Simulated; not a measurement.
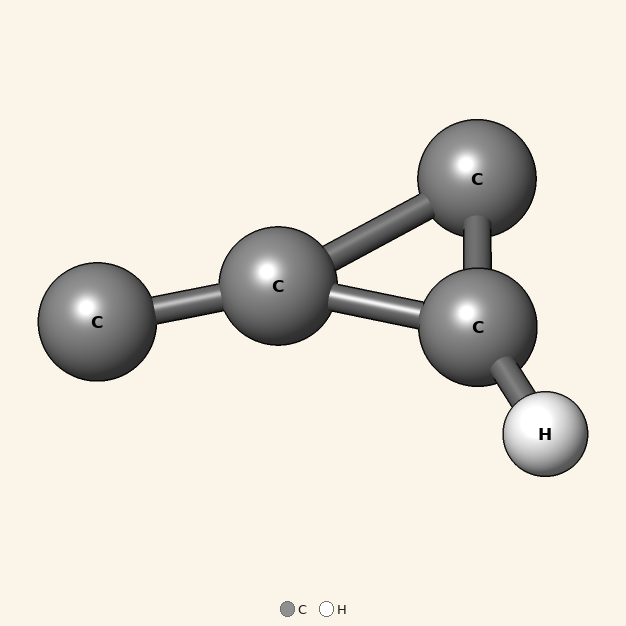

A ball-and-stick model of a molecule. Every bond is drawn as one stick, whatever its order.

Charge −1, singlet. The computed structure is the end point of a PBE-D4/def2-SVPD optimisation. No frequency run is at hand to confirm it as a minimum.

> Count the atoms of each element.

C₄H⁻, 5 atoms: 4 carbon and 1 hydrogen.

> What is the point group of this geometry?

Cs.

> How many sets of symmetry-equivalent atoms are there?

5: 1 C, 1 C, 1 C, 1 C, 1 H.

> How many bonds of each kind are drawn?

4 C–C, 1 C–H. Sticks follow a distance rule.

Cost: the calculation behind this (5 atoms in its input) took 12 s of wall time on 2 threads of Arm Neoverse V2. The host was shared, so the time is rough. The program was a development build.
